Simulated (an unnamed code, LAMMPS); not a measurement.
# A frame of liquid 56SiO2-7Al2O3-9FeO-14MgO-7CaO-5Na2O-2K2O (mol %) from 1700 K, run at 300 K (122 atoms): a short ab initio trajectory, part 2 of 3

Aim: follow a frame of liquid 56SiO2-7Al2O3-9FeO-14MgO-7CaO-5Na2O-2K2O (mol %) from 1700 K, run at 300 K (122 atoms) for a short time with forces from DFT, then look at structure and electrons in the last frame.

unnamed code; Kohn-Sham DFT, PBE, PAW (set soft_2), plane waves.

The cell: 24 Si, 6 Al, 4 Fe, 6 Mg, 3 Ca, 4 Na, 2 K and 73 O. The starting topology of bonds comes from the classical model. The cell was made at 1700 K but the dynamics is set to 300 K: the trajectory isn't one at 1700 K. Without a Hubbard term or exact exchange, open shells on Fe are likely too delocalised. Sampling is at Γ alone, for a cell whose shortest periodic width is 12 Å.

So far. Step 3 (Single point at the start): The r.m.s. force component of 1.9 eV/Å sets the starting point.

### Step 4. Dynamics started at 300 K

A Nosé–Hoover thermostat steers the temperature while disturbing the dynamics little. The time step is 1.0 fs.

input.yaml reads:

```yaml
crystal:
  lattice:
    - [11.99882, 0.0, 0.0]
    - [0.0, 11.99882, 0.0]
    - [0.0, 0.0, 11.99882]
  atoms:
    [... the 122 atom lines of step 3 ...]
magnetization:
  spin_polarized: true
kpoints:
  mp_grid: { grid: [1, 1, 1] }
hamiltonian:
  xc: pbe
scf:
  occupations: { method: gaussian, width: 0.05 }
  lower_state_search: "off"
output:
  forces: true
md:
  timestep: 1.0
  n_steps: 26
  ensemble: nvt_nose_hoover
  temperature: 300
  initial_velocities: maxwell_boltzmann
  seed: 737
```

Command:

```
$ dft run input.yaml --threads 8 --pin off --max-ram 15872MiB --backend cpu --events-out ev --progress --plain --runs-dir out
```

Numbers of over 12 decimals in the logs are rounded to 6 here.

The log of the run:

```text
Warning: md: disabling space-group detection — thermal motion breaks the input geometry's symmetry, so no spatial operation reduces the k-mesh or symmetrises the density; time reversal is kept, so that k and −k are solved as one point where they differ and the mesh holds both, and exact exchange and, on two spinor components, a DFT+U term hold to it where the run has them: [...]
[...]
Crystal: 122 atoms, lattice volume = 1727.490 Å³
Basis set: ecut = 420 eV, 33833 PW (Γ), exchange–correlation on 162×162×162 points (8 copies of the dense FFT grid, shifted against one another)
Bands: 510, of which v1, the nominal top of the filled ones, is band 380 counted from 1 (379 counted from 0)
Symmetry: 1 space group operations
k-points: 1
[...]
Starting moments: Σ|m| = 16 μB on 4 of 122 sites
[...]
SCF iter   1: F=—  HF=-104081.997836 eV  |F-HF|=—  |Δ(HF+E_count)|=         —  Δρ=1.56e-1 (↑1.04e-1 ↓1.56e-1)  dr2=1.54e3  dr2_m=7.64e1  M=0.032 μB ∫|m|=1.087 μB  β_m=0.30  ethr=3.10e-3  ⟨swp⟩=7.0  Hψ=4731  notcnv=0  defer=165
[...]
SCF iter  63: F=-103937.010593 eV  HF=-103937.010593 eV  |F-HF|=3.97e-8  |Δ(HF+E_count)|=   7.78e-8  Δρ=2.31e-6 (↑6.53e-7 ↓2.31e-6)  dr2=9.81e-8  dr2_m=2.17e-8  M=8.057 μB ∫|m|=16.516 μB  ethr=1.32e-11  ⟨swp⟩=1.5  Hψ=3300  notcnv=0
SCF 1 converged in 63 iterations: F = -103937.010593 eV  dr2 = 9.81e-8
[...]
md step     0: t =     0.00 fs  T =   300.0 K  F+E_penalty+E_count = -103937.01059345 eV  E_kin = 4.692138 eV  conserved = -103932.31845549 eV  (63 SCF iters)
[... from here on, the SCF cycles and remarks between the steps are left out ...]
md step     1: t =     1.00 fs  T =   316.1 K  F+E_penalty+E_count = -103937.26410179 eV  E_kin = 4.944604 eV  conserved = -103932.31949120 eV  (30 SCF iters)
md step     2: t =     2.00 fs  T =   363.0 K  F+E_penalty+E_count = -103938.00175713 eV  E_kin = 5.677872 eV  conserved = -103932.32379843 eV  (28 SCF iters)
md step     3: t =     3.00 fs  T =   436.4 K  F+E_penalty+E_count = -103939.15571956 eV  E_kin = 6.824775 eV  conserved = -103932.33047948 eV  (21 SCF iters)
md step     4: t =     4.00 fs  T =   529.4 K  F+E_penalty+E_count = -103940.61997358 eV  E_kin = 8.280000 eV  conserved = -103932.33834258 eV  (25 SCF iters)
md step     5: t =     5.00 fs  T =   634.1 K  F+E_penalty+E_count = -103942.26865520 eV  E_kin = 9.917929 eV  conserved = -103932.34627748 eV  (26 SCF iters)
md step     6: t =     6.00 fs  T =   742.3 K  F+E_penalty+E_count = -103943.97363604 eV  E_kin = 11.609957 eV  conserved = -103932.35348368 eV  (29 SCF iters)
md step     7: t =     7.00 fs  T =   846.4 K  F+E_penalty+E_count = -103945.61782044 eV  E_kin = 13.237849 eV  conserved = -103932.35947537 eV  (26 SCF iters)
md step     8: t =     8.00 fs  T =   940.0 K  F+E_penalty+E_count = -103947.10383351 eV  E_kin = 14.702790 eV  conserved = -103932.36388226 eV  (25 SCF iters)
md step     9: t =     9.00 fs  T =  1018.6 K  F+E_penalty+E_count = -103948.36016718 eV  E_kin = 15.931696 eV  conserved = -103932.36651900 eV  (22 SCF iters)
md step    10: t =    10.00 fs  T =  1079.3 K  F+E_penalty+E_count = -103949.34476389 eV  E_kin = 16.881109 eV  conserved = -103932.36731366 eV  (20 SCF iters)
md step    11: t =    11.00 fs  T =  1121.4 K  F+E_penalty+E_count = -103950.04645146 eV  E_kin = 17.538882 eV  conserved = -103932.36625409 eV  (21 SCF iters)
md step    12: t =    12.00 fs  T =  1146.0 K  F+E_penalty+E_count = -103950.48499175 eV  E_kin = 17.924287 eV  conserved = -103932.36340778 eV  (19 SCF iters)
md step    13: t =    13.00 fs  T =  1156.4 K  F+E_penalty+E_count = -103950.70949406 eV  E_kin = 18.086319 eV  conserved = -103932.35899055 eV  (19 SCF iters)
md step    14: t =    14.00 fs  T =  1157.2 K  F+E_penalty+E_count = -103950.79427836 eV  E_kin = 18.099292 eV  conserved = -103932.35345755 eV  (19 SCF iters)
md step    15: t =    15.00 fs  T =  1154.3 K  F+E_penalty+E_count = -103950.83075372 eV  E_kin = 18.054346 eV  conserved = -103932.34760958 eV  (18 SCF iters)
md step    16: t =    16.00 fs  T =  1153.8 K  F+E_penalty+E_count = -103950.91406592 eV  E_kin = 18.045807 eV  conserved = -103932.34258662 eV  (19 SCF iters)
md step    17: t =    17.00 fs  T =  1160.7 K  F+E_penalty+E_count = -103951.12508249 eV  E_kin = 18.153194 eV  conserved = -103932.33962622 eV  (19 SCF iters)
md step    18: t =    18.00 fs  T =  1177.9 K  F+E_penalty+E_count = -103951.51171021 eV  E_kin = 18.423001 eV  conserved = -103932.33953130 eV  (18 SCF iters)
md step    19: t =    19.00 fs  T =  1205.7 K  F+E_penalty+E_count = -103952.07710813 eV  E_kin = 18.857480 eV  conserved = -103932.34223234 eV  (18 SCF iters)
md step    20: t =    20.00 fs  T =  1241.4 K  F+E_penalty+E_count = -103952.78107049 eV  E_kin = 19.416353 eV  conserved = -103932.34676245 eV  (19 SCF iters)
md step    21: t =    21.00 fs  T =  1280.7 K  F+E_penalty+E_count = -103953.55470622 eV  E_kin = 20.031390 eV  conserved = -103932.35172993 eV  (16 SCF iters)
md step    22: t =    22.00 fs  T =  1318.9 K  F+E_penalty+E_count = -103954.32174276 eV  E_kin = 20.627442 eV  conserved = -103932.35590910 eV  (17 SCF iters)
md step    23: t =    23.00 fs  T =  1351.7 K  F+E_penalty+E_count = -103955.01756525 eV  E_kin = 21.141313 eV  conserved = -103932.35859352 eV  (18 SCF iters)
md step    24: t =    24.00 fs  T =  1376.8 K  F+E_penalty+E_count = -103955.60056912 eV  E_kin = 21.533070 eV  conserved = -103932.35963316 eV  (21 SCF iters)
md step    25: t =    25.00 fs  T =  1393.1 K  F+E_penalty+E_count = -103956.05525892 eV  E_kin = 21.789188 eV  conserved = -103932.35922982 eV  (19 SCF iters)
md step    26: t =    26.00 fs  T =  1401.5 K  F+E_penalty+E_count = -103956.38951126 eV  E_kin = 21.919730 eV  conserved = -103932.35774168 eV  (20 SCF iters)
SCF converged after 20 iterations
Magnetization: 8.1338 μB (384.0669 up, 375.9331 down)
Absolute magnetization: 16.3193 μB (∫|ρ↑−ρ↓|, with the PAW one-centre terms)
[...]
Per-site moments (μB) at R_I (Å): [(0.0012348, 0.655335), (-2.6513287421828175e-5, 0.631465), (-2.029925339600174e-5, 0.666615), (-2.043409097656606e-5, 0.661793), (-4.3124777091872474e-5, 0.643524), [...]
Free energy (F): -103956.389511 eV
[...]
Internal energy: -103956.380271 eV  (E = F + TS)
E sigma→0 (E₀):  -103956.384891 eV
Entropy (-TS):   -0.009240 eV (-0.076 meV/atom)
Fermi energy:    6.134526 eV
[...]
--- Forces (eV/Å), atoms counted from 1 ---
  atom   1  Si    -0.38900887     0.34382671    -2.20938042
  atom   2  Si     0.20833420     1.28057068     0.80653243
  atom   3  Si    -2.72570534     1.15796230    -0.40723447
  atom   4  Si    -2.45565184     0.36622723     1.79364686
  atom   5  Si     1.63945306    -3.06699597     1.34169386
  atom   6  Si     1.04628944     0.75293973    -0.04800792
  atom   7  Si     0.27287978    -0.72924404    -1.45399921
  atom   8  Si     0.32667889    -1.76574614     0.82809849
  atom   9  Si     1.36936581     1.08549096    -0.14311713
  atom  10  Si    -1.69714078    -3.25478774     1.76946166
  atom  11  Si     1.30393279     1.79050483     1.78669122
  atom  12  Si     0.24612230    -1.57433187     1.27562971
  atom  13  Si     4.76890469    -1.17921802     2.84735620
  atom  14  Si    -0.96617155     2.88590151    -0.61836311
[...]
atom 121  O      0.55079423     1.15944508    -1.47299884
  atom 122  O     -0.49911072    -0.07321030    -1.15924191
  max |Σ_I F_I| component: 9.32e-5 eV/Å
--- MD trajectory: 26 steps, t = 0.0 → 26.0 fs ---
  final state: T = 1401.5 K   F+E_penalty+E_count = -103956.38951126 eV   E_kin = 21.919730 eV
  conserved energy: peak-to-peak 4.886e-2 eV (4.005e-4 eV/atom) over 26.0 fs
```

The job ended after 26 min (8 threads of Arm Neoverse V1, shared host; peak memory 4.6 GiB; 3.4 h of CPU time).

The program notes that it switched symmetry off.

The trajectory, sampled:

```csv
time (fs),T (K),potential (meV/atom),conserved (meV/atom)
0.0,300,0.0,0.00
2.0,363,-8.1,-0.04
3.0,436,-17.6,-0.10
5.0,634,-43.1,-0.23
7.0,846,-70.6,-0.34
9.0,1019,-93.0,-0.39
10.0,1079,-101.1,-0.40
12.0,1146,-110.4,-0.37
14.0,1157,-113.0,-0.29
16.0,1154,-114.0,-0.20
17.0,1161,-115.7,-0.17
19.0,1206,-123.5,-0.19
21.0,1281,-135.6,-0.27
23.0,1352,-147.6,-0.33
24.0,1377,-152.4,-0.34
26.0,1401,-158.8,-0.32
```

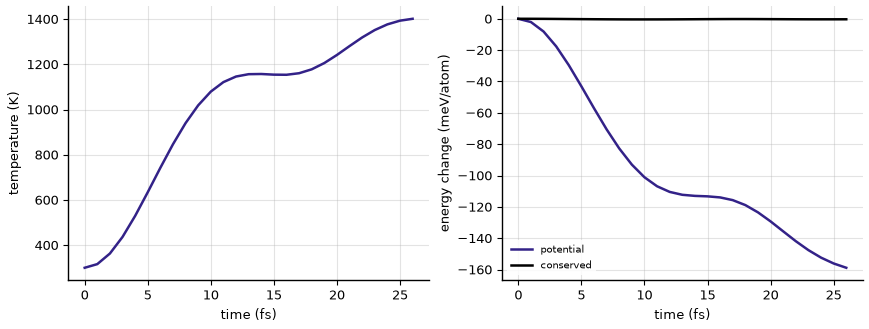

Temperature and energies against time.

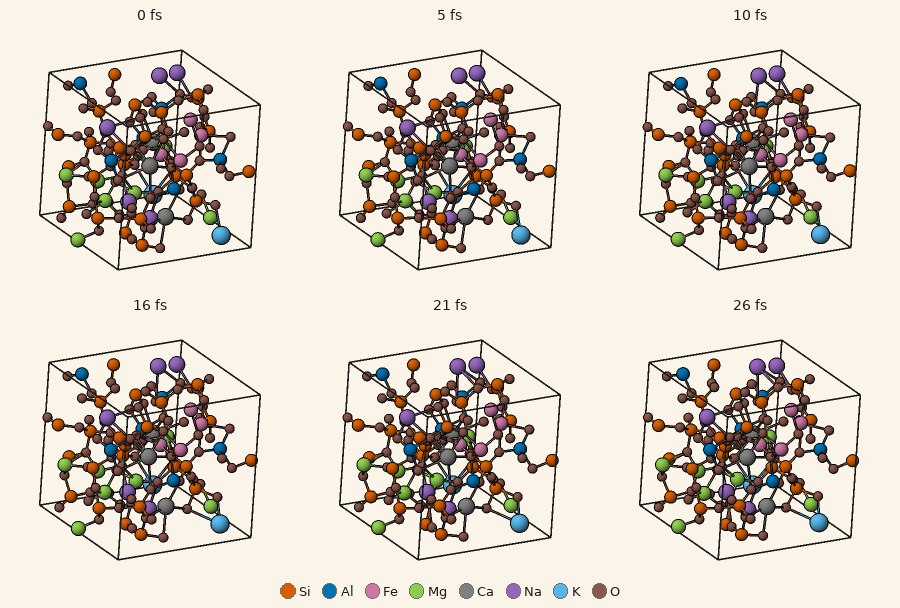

6 frames of the run. Bonds to atoms that aren't drawn are left out.

Mean square displacement from the first frame to the last: Si 0.041 Å², Al 0.039 Å², Fe 0.025 Å², Mg 0.14 Å², Ca 0.038 Å², Na 0.049 Å², K 0.062 Å², O 0.055 Å².

Mean square displacement against time lag; 7 of 8 lines:

```csv
time lag (fs),Al (Å²),Ca (Å²),Fe (Å²),K (Å²),Mg (Å²),Na (Å²),O (Å²)
1.00,8.1e-5,6.5e-5,4.4e-5,1.0e-4,2.5e-4,8.6e-5,1.3e-4
2.00,3.3e-4,2.6e-4,1.8e-4,4.0e-4,0.00100,3.4e-4,5.3e-4
3.00,7.4e-4,5.8e-4,4.0e-4,9.1e-4,0.00226,7.6e-4,0.00119
4.00,0.00132,0.00102,7.1e-4,0.00161,0.00404,0.00135,0.00211
5.00,0.00209,0.00159,0.00110,0.00252,0.00632,0.00210,0.00329
6.00,0.00302,0.00228,0.00158,0.00362,0.00912,0.00301,0.00471
7.00,0.00413,0.00308,0.00215,0.00491,0.0124,0.00407,0.00636
8.00,0.00541,0.00400,0.00279,0.00640,0.0162,0.00529,0.00824
9.00,0.00685,0.00504,0.00352,0.00808,0.0205,0.00666,0.0103
10.00,0.00844,0.00618,0.00433,0.00995,0.0253,0.00817,0.0126
11.00,0.0102,0.00743,0.00521,0.0120,0.0305,0.00983,0.0150
12.00,0.0120,0.00879,0.00617,0.0142,0.0362,0.0116,0.0175
13.00,0.0140,0.0103,0.00720,0.0166,0.0423,0.0136,0.0202
```

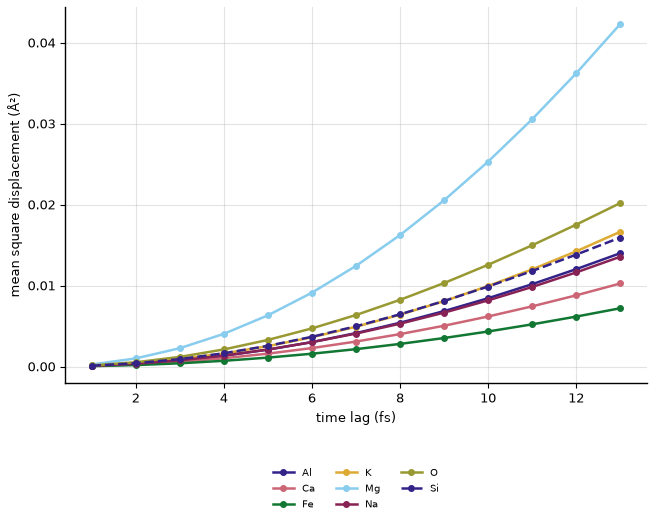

Mean square displacement, plotted against time lag.

Over the second half of 26 fs the temperature averages 1252 K, rising from about 1156 to 1390 K (means over the first and last quarter of that half). The conserved energy stays within 0.40 meV/atom, peak to peak. From first frame to last Mg has the largest mean square displacement, 0.14 Å² at the end; the farthest move is 0.57 Å. The mean temperature of 1252 K lies well off the 300 K of the input, so the thermostat hasn't yet brought the run to equilibrium. The run spans 0.03 ps, too short for its means to be equilibrium values.

### Step 5. Local order late in the run

The g(r) is a mean over the second half.

Density 2.56 g/cm³, 14.16 Å³ an atom.

Mean of 15 frames. Pair distribution functions g(r), in bins of 0.2 Å:

```csv
r (Å),total,O-O,O-Si,O-Al,O-Mg,O-Fe,O-Na
1.40,0.01,0.00,0.06,0.00,0.00,0.00,0.00
1.60,2.42,0.00,9.88,1.56,0.00,0.00,0.00
1.80,1.48,0.00,3.63,8.62,1.16,1.14,0.00
2.00,0.59,0.00,0.10,1.35,5.79,3.82,0.00
2.20,0.28,0.00,0.00,0.00,1.64,2.22,1.32
2.40,0.36,0.25,0.00,0.00,0.54,1.84,1.36
2.60,1.16,2.59,0.00,0.00,0.01,0.69,1.31
2.80,1.30,2.87,0.00,0.14,0.53,0.76,1.58
3.00,1.08,1.49,0.16,0.88,1.02,0.40,0.63
3.20,1.08,1.14,0.44,0.40,0.68,0.40,1.10
3.40,0.94,0.81,0.88,1.44,0.97,0.29,0.67
3.60,0.88,0.75,1.10,0.83,1.43,0.30,0.79
3.80,0.97,0.59,1.33,1.10,1.31,1.46,1.19
4.00,1.08,0.77,1.94,1.52,0.37,0.94,1.38
4.20,1.10,0.59,1.89,1.54,1.53,1.31,0.89
4.40,1.08,0.71,1.46,1.70,1.38,1.38,1.14
4.60,0.90,0.81,0.83,0.74,1.48,1.07,1.04
4.80,1.04,1.22,0.65,0.60,1.40,1.11,1.23
5.00,0.98,1.22,0.64,0.77,0.90,1.19,0.96
5.20,1.08,1.54,0.67,0.89,0.38,1.16,0.82
5.40,1.02,1.35,0.67,0.84,0.62,0.80,1.04
5.60,1.02,1.06,0.92,0.91,0.78,0.81,1.09
5.80,0.98,1.00,1.07,0.85,1.08,0.55,1.08
```

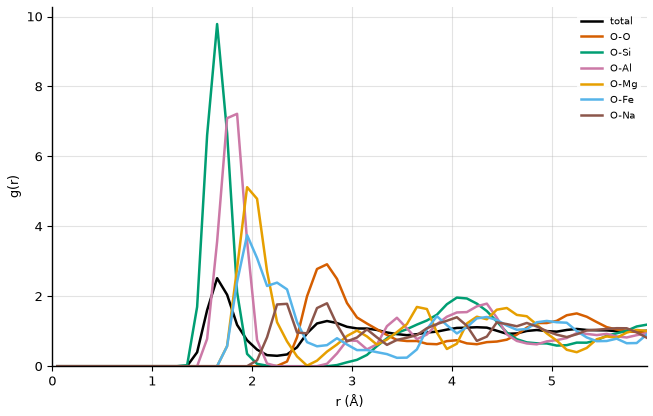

Pair distribution functions, lightly smoothed.

[end of part 2 of 3]

[Logs are printed without paths, hosts, clocks, repeated set-up lines and the standing remarks that a program may print on its own settings, such as how far it seeks lower states.]

[Hosts, paths, dates, database ids (printed as entryN), source tags and the programs' standing remarks are cut or masked in the printed files.]
